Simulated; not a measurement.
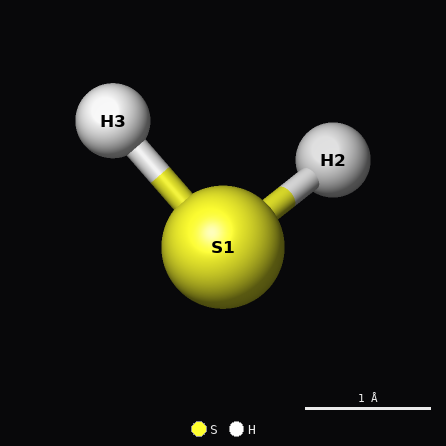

Numbered structure. Computed geometry: PBE0-D4/def2-TZVP optimisation.

What are the angles H2–S1–H3?

```json
{"angle": "H2–S1–H3", "degrees": "92.3"}
```

Time and hardware: a run of the PBE0-D4/def2-TZVP relaxation behind this (3 atoms in its input) took 0.55 s of wall time on 4 threads of Arm Neoverse V1. The host was shared, and the program was a development build.
